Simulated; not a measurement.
# C2H12N2Si2: molecular dynamics, part 2 of 2

Purpose: to follow the molecule's vibrations and see whether its bonds hold. The start is relaxed first. Runs: 100 steps of 0.5 fs under a Langevin thermostat at 200 K; 100 steps of 1 fs at constant energy, with velocities drawn for 300 K; 40 steps of 4 fs under a Nosé-Hoover thermostat at 700 K. SMILES of the start: CN(C)[Si@@H](N)[SiH3].

RKS PBE/6-31G*. The steps go on from the part before.

### Step 8. Run 2

100 steps of 1 fs at constant energy, with velocities drawn for 300 K, from the relaxed start.

File input.yaml:

```yaml
crystal:
  periodic: [false, false, false]
  atoms:
    - { symbol: Si, position_ang: [-0.079099, 0.018333, 0.076352] }
    - { symbol: Si, position_ang: [0.519227, 0.349495, 2.328903] }
    - { symbol: H, position_ang: [-0.549399, 1.052903, 3.118631] }
    - { symbol: H, position_ang: [0.79138, -0.969273, 2.995331] }
    - { symbol: H, position_ang: [1.775605, 1.173059, 2.450446] }
    - { symbol: "N", position_ang: [1.423888, -0.481105, -0.682474] }
    - { symbol: H, position_ang: [1.39181, -0.885959, -1.620962] }
    - { symbol: H, position_ang: [2.244512, 0.120647, -0.589343] }
    - { symbol: "N", position_ang: [-1.020411, 1.391068, -0.472816] }
    - { symbol: C, position_ang: [-1.962036, 1.283071, -1.579313] }
    - { symbol: H, position_ang: [-2.255733, 0.230911, -1.730879] }
    - { symbol: H, position_ang: [-2.881658, 1.864151, -1.362916] }
    - { symbol: H, position_ang: [-1.546342, 1.666923, -2.536906] }
    - { symbol: C, position_ang: [-0.669632, 2.768073, -0.158202] }
    - { symbol: H, position_ang: [-0.148962, 3.281057, -0.996464] }
    - { symbol: H, position_ang: [-1.578773, 3.358418, 0.076853] }
    - { symbol: H, position_ang: [-0.006691, 2.810728, 0.723856] }
    - { symbol: H, position_ang: [-0.997387, -1.148698, -0.139699] }
basis:
  gaussian: { orbitals: "6-31G*" }
hamiltonian:
  xc: pbe
md:
  timestep: 1.0
  n_steps: 100
  ensemble: nve
  temperature: 300.0
  initial_velocities: maxwell_boltzmann
  seed: 750203
```

Started as:

```console
$ dft run input.yaml --threads 2 --pin off --max-ram 3072MiB --backend cpu --events-out ev --progress --plain --runs-dir out
```

The program printed, cut to the lines that bear on the results:

```text
Warning: RAYON_NUM_THREADS=2 ignored (pool sized by the plan → 2); use --threads N
[...]
Functional definition: PBE
[...]
1642 factors; their error is unknown
[...]
mean field -20989.47110795 eV, -771.3488360426 hartree, gradient 5.4e-5 eV, S^2 0.000000; 0 other end points of the search recorded, 0 dependent functions left out
[...]
reference -20989.47114719 eV, -771.3488374846 hartree; 33, 33 occupied and 89, 89 virtual orbitals, 1642 factors
md step     0: t =     0.00 fs  T =   300.0 K  F+E_penalty+E_count = -20989.47110795 eV  E_kin = 0.620448 eV  conserved = -20988.85065995 eV  (30 SCF iters)
[...]
md step    12: t =    12.00 fs  T =   163.9 K  F+E_penalty+E_count = -20989.18141976 eV  E_kin = 0.339029 eV  conserved = -20988.84239094 eV  (32 SCF iters)
[...]
md step    24: t =    24.00 fs  T =   163.1 K  F+E_penalty+E_count = -20989.18247382 eV  E_kin = 0.337368 eV  conserved = -20988.84510552 eV  (33 SCF iters)
[...]
md step    36: t =    36.00 fs  T =   156.6 K  F+E_penalty+E_count = -20989.16539487 eV  E_kin = 0.323910 eV  conserved = -20988.84148452 eV  (32 SCF iters)
[...]
md step    47: t =    47.00 fs  T =   153.9 K  F+E_penalty+E_count = -20989.16351508 eV  E_kin = 0.318326 eV  conserved = -20988.84518941 eV  (33 SCF iters)
md step    48: t =    48.00 fs  T =   133.3 K  F+E_penalty+E_count = -20989.11901719 eV  E_kin = 0.275765 eV  conserved = -20988.84325174 eV  (33 SCF iters)
```

### Step 9. More of the same log: dynamics from the start

Output, continued, cut to the lines that bear on the results:

```text
md step    49: t =    49.00 fs  T =   116.1 K  F+E_penalty+E_count = -20989.08213367 eV  E_kin = 0.240209 eV  conserved = -20988.84192442 eV  (32 SCF iters)
[...]
md step    62: t =    62.00 fs  T =   174.4 K  F+E_penalty+E_count = -20989.20623475 eV  E_kin = 0.360646 eV  conserved = -20988.84558920 eV  (32 SCF iters)
[...]
md step    75: t =    75.00 fs  T =   144.4 K  F+E_penalty+E_count = -20989.14148462 eV  E_kin = 0.298579 eV  conserved = -20988.84290606 eV  (33 SCF iters)
[...]
md step    88: t =    88.00 fs  T =    86.2 K  F+E_penalty+E_count = -20989.02002046 eV  E_kin = 0.178257 eV  conserved = -20988.84176376 eV  (33 SCF iters)
[...]
md step    99: t =    99.00 fs  T =   136.6 K  F+E_penalty+E_count = -20989.12487755 eV  E_kin = 0.282580 eV  conserved = -20988.84229800 eV  (33 SCF iters)
[...]
Atom 8 at    -1.047974     1.436212    -0.524312 Å, force     0.224549    -0.827932     0.378737 eV/Å
Atom 9 at    -1.813337     1.266480    -1.774288 Å, force     0.256345     0.503846     1.692091 eV/Å
Atom 10 at    -2.089300     0.224180    -1.720675 Å, force    -0.476099    -0.725545    -0.808180 eV/Å
Atom 11 at    -2.721517     1.898951    -1.720026 Å, force    -0.018064    -0.076671    -0.219401 eV/Å
Atom 12 at    -1.212778     1.529688    -2.649102 Å, force     0.061063    -0.009833    -0.530748 eV/Å
Atom 13 at    -0.817820     2.794693    -0.145776 Å, force    -0.364665     0.946573    -0.197289 eV/Å
Atom 14 at    -0.448852     3.346783    -1.020176 Å, force     0.425486     0.465966    -0.155502 eV/Å
Atom 15 at    -1.770587     3.286523     0.117396 Å, force    -0.279540     0.129401     0.111767 eV/Å
Atom 16 at    -0.145060     2.986375     0.709036 Å, force     0.136359    -0.487833    -0.099704 eV/Å
Atom 17 at    -1.065299    -1.135088    -0.028302 Å, force    -0.012745     0.182486    -0.061170 eV/Å
Dipole moment:    -0.013923     0.329061    -0.432159 e Å
```

Wall time 5.1 min (2 threads of Arm Neoverse V2, shared host); peak memory 0.18 GiB.

### Step 10. What the atoms did

The trajectory, every 6 steps (energies from step 0):

| time (fs) | T (K) | potential energy change (meV/atom) | total energy change (meV/atom) |
| --- | --- | --- | --- |
| 0.0 | 300 | 0.0 | 0.00 |
| 6.0 | 120 | 21.2 | 0.50 |
| 12.0 | 164 | 16.1 | 0.46 |
| 18.0 | 150 | 17.6 | 0.42 |
| 24.0 | 163 | 16.0 | 0.31 |
| 30.0 | 139 | 19.1 | 0.52 |
| 36.0 | 157 | 17.0 | 0.51 |
| 42.0 | 122 | 20.9 | 0.45 |
| 48.0 | 133 | 19.6 | 0.41 |
| 54.0 | 112 | 22.1 | 0.48 |
| 60.0 | 172 | 15.1 | 0.30 |
| 66.0 | 139 | 18.8 | 0.35 |
| 72.0 | 139 | 18.9 | 0.37 |
| 78.0 | 189 | 12.9 | 0.21 |
| 84.0 | 126 | 20.3 | 0.31 |
| 90.0 | 136 | 19.2 | 0.30 |
| 96.0 | 174 | 14.8 | 0.32 |
| 100.0 | 148 | 17.8 | 0.25 |

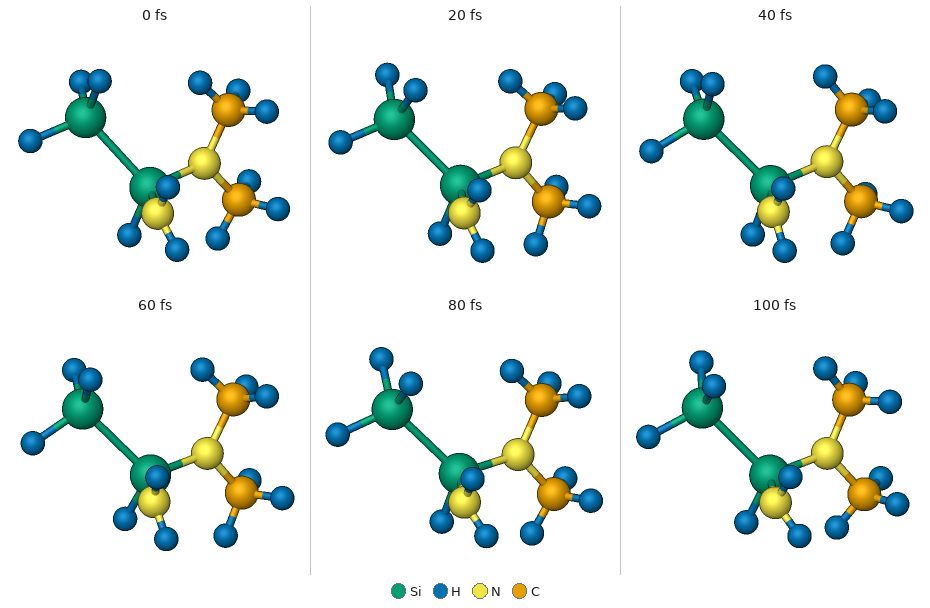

Six frames of the run, seen from a chosen angle. Sticks join atoms within a bonding distance in each frame.

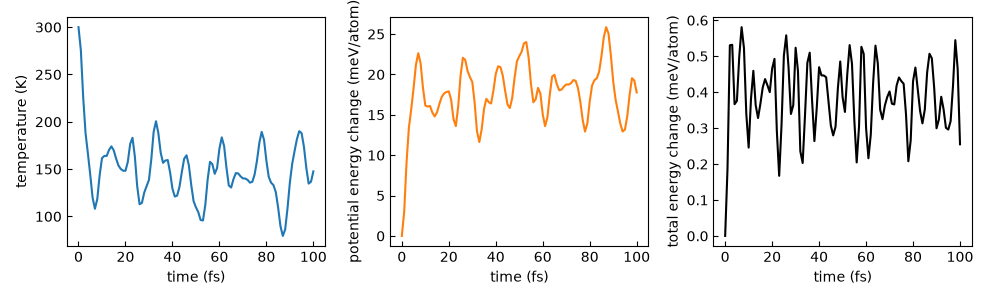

Time series of the run, each on its own scale.

### Step 11. Frames from the trajectory

Extended XYZ, with forces in eV/Å:

```xyz
18
time_fs=17.0 T=154 dE=0.3101
Si   -0.079    0.067    0.102   -0.713   -0.434   -0.655
Si    0.538    0.297    2.317    0.230    0.931    0.631
H    -0.358    1.101    3.280    0.213   -0.355   -0.478
H     0.916   -0.973    3.001   -0.048   -0.207   -0.035
H     1.815    1.110    2.206   -0.030   -0.061    0.180
N     1.427   -0.528   -0.624    1.252    1.194   -0.452
H     1.384   -0.955   -1.563   -0.262    0.004    0.277
H     2.244    0.157   -0.675   -1.157   -0.940    0.339
N    -1.049    1.426   -0.481    0.613   -0.616    0.154
C    -1.946    1.260   -1.604   -0.868   -0.229   -1.151
H    -2.154    0.217   -1.979    0.319    0.238    1.119
H    -2.952    1.712   -1.394    0.385   -0.058   -0.054
H    -1.584    1.693   -2.563    0.192    0.585    0.195
C    -0.715    2.817   -0.182    0.064   -0.373   -0.033
H    -0.043    3.275   -0.943   -0.379    0.145   -0.126
H    -1.666    3.375   -0.074    0.251    0.317   -0.067
H    -0.150    2.875    0.765   -0.183   -0.030    0.131
H    -1.041   -1.060   -0.148    0.121   -0.110    0.025
18
time_fs=33.0 T=201 dE=0.2093
Si   -0.115    0.071    0.088    0.377   -0.018    0.677
Si    0.594    0.282    2.327   -0.628    0.712    0.001
H    -0.423    1.025    3.246    0.634   -0.424   -0.343
H     0.842   -1.106    2.806   -0.010   -0.149    0.230
H     1.921    1.011    2.340   -0.136   -0.016    0.121
N     1.398   -0.514   -0.570    0.684    0.257   -0.305
H     1.319   -1.036   -1.434   -0.037   -0.355   -0.410
H     2.289    0.006   -0.609   -0.506    0.027    0.269
N    -1.037    1.438   -0.487   -0.374    0.390   -0.331
C    -1.930    1.265   -1.650    0.290    0.505    0.886
H    -1.956    0.201   -1.814   -0.334   -0.762   -0.620
H    -2.962    1.615   -1.406    0.256    0.030   -0.174
H    -1.550    1.799   -2.546   -0.107   -0.102   -0.025
C    -0.762    2.845   -0.202    0.281   -0.225    0.152
H    -0.089    3.300   -0.956    0.071    0.060   -0.040
H    -1.687    3.442   -0.201   -0.281   -0.025   -0.007
H    -0.303    2.979    0.794    0.074   -0.125   -0.025
H    -0.929   -1.173   -0.136   -0.254    0.218   -0.056
18
time_fs=50.0 T=110 dE=0.4006
Si   -0.135    0.072    0.109   -0.015    0.090   -0.336
Si    0.640    0.276    2.325   -1.000    0.463    1.204
H    -0.344    0.914    3.383    0.566   -0.262   -0.821
H     0.722   -1.135    2.808    0.144   -0.212   -0.007
H     1.973    0.921    2.633   -0.062   -0.044   -0.350
N     1.374   -0.510   -0.581   -1.385   -0.209    0.511
H     1.506   -1.126   -1.366   -0.013   -0.211   -0.515
H     2.158    0.061   -0.376    1.312    0.578    0.052
N    -1.037    1.438   -0.519    0.303    0.637    0.306
C    -1.896    1.251   -1.678   -0.237    0.395    0.166
H    -2.007    0.152   -1.900    0.073    0.920   -0.246
H    -2.895    1.697   -1.446    0.042   -0.330   -0.153
H    -1.489    1.886   -2.507   -0.172   -0.775   -0.258
C    -0.801    2.858   -0.219   -0.381   -0.105    0.084
H    -0.166    3.412   -0.957    0.159   -0.418    0.207
H    -1.751    3.452   -0.211    0.043   -0.480    0.057
H    -0.396    2.928    0.803    0.285    0.206   -0.100
H    -1.184   -0.981   -0.138    0.336   -0.242    0.198
18
time_fs=67.0 T=146 dE=0.3248
Si   -0.144    0.085    0.124    0.413   -0.094    0.484
Si    0.647    0.258    2.352   -0.556    0.769   -0.098
H    -0.292    1.076    3.306    0.703   -0.569   -0.412
H     0.828   -1.165    2.784   -0.098    0.002    0.225
H     2.036    0.867    2.300   -0.196    0.034    0.184
N     1.359   -0.494   -0.577   -1.826   -0.900   -0.635
H     1.298   -0.986   -1.482    0.457    0.288    0.400
H     2.227   -0.070   -0.367    1.297    0.619   -0.032
N    -1.026    1.453   -0.541   -0.348   -0.979   -0.248
C    -1.876    1.282   -1.721    0.008   -0.383   -0.075
H    -2.030    0.224   -1.919   -0.075   -0.632    0.101
H    -2.887    1.707   -1.620   -0.145    0.300    0.392
H    -1.495    1.665   -2.686    0.507    0.416    0.091
C    -0.827    2.833   -0.196    0.008    0.462   -0.344
H    -0.249    3.334   -0.994    0.185    0.322    0.014
H    -1.819    3.326   -0.177    0.070    0.220    0.317
H    -0.296    2.981    0.763   -0.163   -0.141   -0.047
H    -0.998   -1.156    0.103   -0.243    0.269   -0.318
18
time_fs=83.0 T=133 dE=0.3513
Si   -0.132    0.093    0.161   -0.846   -0.396   -1.134
Si    0.641    0.255    2.348   -0.028    0.847    1.077
H    -0.062    1.121    3.436    0.129   -0.366   -0.763
H     0.794   -1.076    3.030    0.070   -0.057   -0.236
H     1.997    0.921    2.209   -0.039   -0.208    0.058
N     1.336   -0.503   -0.598    0.954    0.233   -0.799
H     1.264   -0.826   -1.595    0.032    0.276    1.001
H     2.216    0.057   -0.498   -0.777   -0.484   -0.055
N    -1.040    1.419   -0.557    0.185    0.715    0.387
C    -1.855    1.261   -1.748    0.118   -0.480   -1.011
H    -2.152    0.195   -2.012    0.336    0.757    0.722
H    -2.785    1.855   -1.632    0.022   -0.040   -0.200
H    -1.297    1.617   -2.668   -0.453    0.047    0.440
C    -0.841    2.836   -0.197    0.395   -0.512    0.713
H    -0.253    3.454   -0.923   -0.546   -0.257   -0.156
H    -1.811    3.324    0.085    0.389   -0.052   -0.406
H    -0.209    2.840    0.714   -0.158    0.139    0.075
H    -1.130   -0.992   -0.170    0.214   -0.163    0.286
18
time_fs=100.0 T=148 dE=0.3199
Si   -0.167    0.069    0.127    0.374   -0.205    0.334
Si    0.649    0.283    2.367   -0.170   -0.037   -0.509
H    -0.202    1.215    3.211    0.255   -0.240    0.051
H     0.771   -1.113    2.946   -0.210    0.282    0.044
H     2.077    0.772    2.284   -0.148    0.158    0.096
N     1.339   -0.494   -0.618    0.961    0.854   -0.104
H     1.278   -0.769   -1.594   -0.282   -0.447   -0.445
H     2.150    0.172   -0.620   -0.732   -0.466    0.424
N    -1.048    1.436   -0.524    0.225   -0.828    0.379
C    -1.813    1.266   -1.774    0.256    0.504    1.692
H    -2.089    0.224   -1.721   -0.476   -0.726   -0.808
H    -2.721    1.899   -1.720   -0.018   -0.077   -0.219
H    -1.213    1.530   -2.649    0.061   -0.010   -0.531
C    -0.818    2.795   -0.146   -0.365    0.947   -0.197
H    -0.449    3.347   -1.020    0.425    0.466   -0.155
H    -1.771    3.287    0.117   -0.280    0.129    0.112
H    -0.145    2.986    0.709    0.136   -0.488   -0.100
H    -1.065   -1.135   -0.028   -0.013    0.182   -0.061
```

Reading of run 2. The temperature starts at 300 K and averages 142 K in the second half, where it ranges from 79 to 190 K. About half is expected from a start at a minimum: kinetic energy passes into potential energy until both shares match. The total energy strays from its start by at most 0.58 meV/atom, 3.4 % of the mean kinetic energy, fair for a step of 1 fs. The bonding pattern survives the run.

### Step 12. Run 3

40 steps of 4 fs under a Nosé-Hoover thermostat at 700 K, from the relaxed start.

Changes to input.yaml since step 8:

```diff
@@ -26,7 +26,8 @@
 md:
-  timestep: 1.0
-  n_steps: 100
-  ensemble: nve
-  temperature: 300.0
+  timestep: 4.0
+  n_steps: 40
+  ensemble: nvt_nose_hoover
+  temperature: 700.0
   initial_velocities: maxwell_boltzmann
-  seed: 750203
+  seed: 375
+  nose_hoover: { tau: 300.0, chain_length: 3 }
```

Started as:

```console
$ dft run input.yaml --threads 2 --pin off --max-ram 3072MiB --backend cpu --events-out ev --progress --plain --runs-dir out
```

The program printed:

```text
Warning: RAYON_NUM_THREADS=2 ignored (pool sized by the plan → 2); use --threads N
Engine: dft, aarch64-unknown-linux-gnu
[... 1 set-up line as earlier in the session ...]
  parameter kappa = 0.804
  parameter beta = 0.06672455060314922
  exchange = pbe_x(kappa = kappa, mu = beta*pi^2/3)
  correlation = pbe_c(beta = beta)
1642 factors; their error is unknown
mean field evaluation 1: about -20974.5143 eV, gradient 8.3e1 eV
mean field evaluation 2: about -20918.1828 eV, gradient 1.6e2 eV
mean field evaluation 4: about -20989.0161 eV, gradient 1.7e1 eV
mean field evaluation 8: about -20989.5973 eV, gradient 4.2e-1 eV
mean field evaluation 16: about -20989.4711 eV, gradient 3.3e-3 eV
mean field -20989.47110795 eV, -771.3488360426 hartree, gradient 5.4e-5 eV, S^2 0.000000; 0 other end points of the search recorded, 0 dependent functions left out
[... from here on, the SCF cycles and remarks between the steps are left out, and one step in 2 is shown ...]
md step     0: t =     0.00 fs  T =   700.0 K  F+E_penalty+E_count = -20989.47110795 eV  E_kin = 1.447712 eV  conserved = -20988.02339596 eV  (30 SCF iters)
md step     1: t =     4.00 fs  T =   403.7 K  F+E_penalty+E_count = -20987.66887860 eV  E_kin = 0.834947 eV  conserved = -20986.83394699 eV  (38 SCF iters)
md step     3: t =    12.00 fs  T = 17869.0 K  F+E_penalty+E_count = -20965.35406967 eV  E_kin = 36.956002 eV  conserved = -20928.32119096 eV  (89 SCF iters)
md step     5: t =    20.00 fs  T = 20174.5 K  F+E_penalty+E_count = -20959.23026030 eV  E_kin = 41.724158 eV  conserved = -20916.41109728 eV  (105 SCF iters)
md step     7: t =    28.00 fs  T = 6046415.3 K  F+E_penalty+E_count = -20942.80860470 eV  E_kin = 12504.954197 eV  conserved = 2853.94505960 eV  (7295 SCF iters)
md step     9: t =    36.00 fs  T = 836547.1 K  F+E_penalty+E_count = -20941.55638676 eV  E_kin = 1730.113179 eV  conserved = 2855.49285515 eV  (1090 SCF iters)
md step    11: t =    44.00 fs  T = 276055.8 K  F+E_penalty+E_count = -20942.78302110 eV  E_kin = 570.927583 eV  conserved = 3042.44547262 eV  (802 SCF iters)
md step    13: t =    52.00 fs  T = 16874256.7 K  F+E_penalty+E_count = -20660.88281678 eV  E_kin = 34898.662421 eV  conserved = 149363.00782799 eV  (565 SCF iters)
md step    15: t =    60.00 fs  T = 1359356.1 K  F+E_penalty+E_count = -20931.64955701 eV  E_kin = 2811.365978 eV  conserved = 374202.27441997 eV  (1189 SCF iters)
md step    17: t =    68.00 fs  T = 99726.9 K  F+E_penalty+E_count = -20931.92309882 eV  E_kin = 206.251234 eV  conserved = 374202.26022244 eV  (1904 SCF iters)
md step    19: t =    76.00 fs  T = 18380.5 K  F+E_penalty+E_count = -20932.10749926 eV  E_kin = 38.013822 eV  conserved = 374202.25708033 eV  (428 SCF iters)
md step    21: t =    84.00 fs  T =  4983.9 K  F+E_penalty+E_count = -20932.30640362 eV  E_kin = 10.307513 eV  conserved = 374202.25597128 eV  (324 SCF iters)
md step    23: t =    92.00 fs  T =  1716.7 K  F+E_penalty+E_count = -20932.53501511 eV  E_kin = 3.550427 eV  conserved = 374202.25573889 eV  (317 SCF iters)
md step    25: t =   100.00 fs  T =   746.0 K  F+E_penalty+E_count = -20932.83097616 eV  E_kin = 1.542898 eV  conserved = 374202.25828472 eV  (313 SCF iters)
md step    27: t =   108.00 fs  T =   466.1 K  F+E_penalty+E_count = -20933.29503928 eV  E_kin = 0.963871 eV  conserved = 374202.26138113 eV  (306 SCF iters)
md step    29: t =   116.00 fs  T =   454.4 K  F+E_penalty+E_count = -20934.01307569 eV  E_kin = 0.939838 eV  conserved = 374202.26469347 eV  (304 SCF iters)
md step    31: t =   124.00 fs  T =   564.0 K  F+E_penalty+E_count = -20935.02797144 eV  E_kin = 1.166476 eV  conserved = 374202.25856826 eV  (307 SCF iters)
md step    33: t =   132.00 fs  T =   559.9 K  F+E_penalty+E_count = -20935.90060000 eV  E_kin = 1.157966 eV  conserved = 374202.21814955 eV  (458 SCF iters)
[... 3 lines left out ...]
mean field -20936.06145072 eV, -769.3860673417 hartree, gradient 2.4e-6 eV, S^2 0.000000; 0 other end points of the search recorded, 0 dependent functions left out
[... 11 lines left out ...]
[...]
Error: SIGTERM received: run cancelled behind 2060 evaluations of the mean field
```

Wall time 33 min (2 threads of Arm Neoverse V2, shared host).

### Step 13. What the atoms did

The run was stopped at its time limit after 33 steps, short of the number asked for. What follows covers the steps that were done.

One step in 2; energies are changes from step 0:

| time (fs) | T (K) | potential energy change (meV/atom) | conserved energy change (meV/atom) |
| --- | --- | --- | --- |
| 0.0 | 700 | 0.0 | 0.00 |
| 8.0 | 4203 | 303.0 | 705.48 |
| 16.0 | 15275 | 1606.0 | 3303.98 |
| 24.0 | 2647986 | 7013.6 | 379452.61 |
| 32.0 | 2049168 | 2652.8 | 1324628.16 |
| 40.0 | 418144 | 2921.0 | 1327413.49 |
| 48.0 | 160187 | 2545.6 | 1335070.75 |
| 56.0 | 15156087 | 3220.3 | 21955017.33 |
| 64.0 | 304831 | 3204.1 | 21955016.06 |
| 72.0 | 40100 | 3191.6 | 21955015.60 |
| 80.0 | 9238 | 3181.8 | 21955015.59 |
| 88.0 | 2850 | 3169.5 | 21955015.47 |
| 96.0 | 1093 | 3155.8 | 21955015.58 |
| 104.0 | 558 | 3135.2 | 21955015.73 |
| 112.0 | 438 | 3103.0 | 21955015.92 |
| 120.0 | 502 | 3054.6 | 21955015.99 |
| 128.0 | 603 | 2995.3 | 21955014.62 |
| 132.0 | 560 | 2976.1 | 21955013.42 |

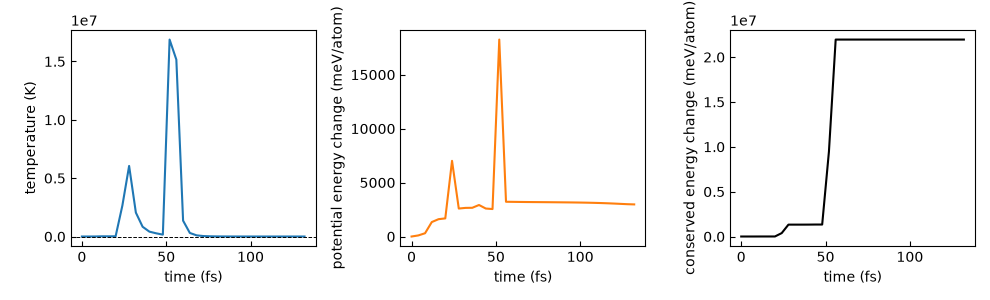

Traces against time; each panel has its own scale. The dashed line is the set temperature.

Bonds that form or break, judged by distance (formed within 1.15 times the sum of covalent radii and held on average over 12 fs, broken when stretched by half; pairs already stretched at the start don't count as bonds):

| time (fs) | bond | event |
| --- | --- | --- |
| 12.0 | N6–H7 | breaks |
| 12.0 | N6–H8 | breaks |
| 12.0 | C10–H11 | breaks |
| 12.0 | C10–H13 | breaks |
| 12.0 | C14–H17 | breaks |
| 20.0 | C10–H12 | breaks |
| 24.0 | C14–H16 | breaks |
| 28.0 | N9–C14 | breaks |
| 28.0 | C14–H15 | breaks |
| 56.0 | N9–C10 | breaks |
| 128.0 | Si2–N6 | forms |

On run 3: The temperature runs away to 16874257 K: the integration has become unstable, and nothing after that is physical.

### Step 14. Outcome

The summary covers parts 1 to 2.

| quantity | value |
| --- | --- |
| relaxation of the start | 25 moves, 0.913 eV lower |
| run 1: length | 100 steps of 0.5 fs |
| run 1: temperature, first and last step | 189 and 92 K |
| run 1: temperature, second half | mean 98 K, from 65 to 122 K |
| run 1: potential energy, second half | +12 meV/atom from this run's first step |
| run 1: bonds formed or broken | 0 |
| run 2: length | 100 steps of 1 fs |
| run 2: temperature, first and last step | 300 and 148 K |
| run 2: temperature, second half | mean 142 K, from 79 to 190 K |
| run 2: potential energy, second half | +18 meV/atom from this run's first step |
| run 2: largest change of the total energy | 0.58 meV/atom |
| run 2: bonds formed or broken | 0 |
| run 3: length | 33 steps of 4 fs, cut short |
| run 3: temperature, first and last step | 700 and 560 K |
| run 3: temperature, second half | mean 10764 K, from 438 to 99727 K |
| run 3: potential energy, second half | +3121 meV/atom from this run's first step |
| run 3: largest change of the conserved energy | 21955017.33 meV/atom |
| run 3: bonds formed or broken | 11 |

**Reading.** Mean temperatures of the second halves: 98 K, 142 K, none that means anything (unstable run). Bonds changed in run 3 (an artefact of the unstable or too long step). The run was cut short, and these figures cover the steps done. 132 fs on 18 atoms is far too short and small for converged averages. The nuclei move classically, without zero-point motion, which matters most for hydrogen.
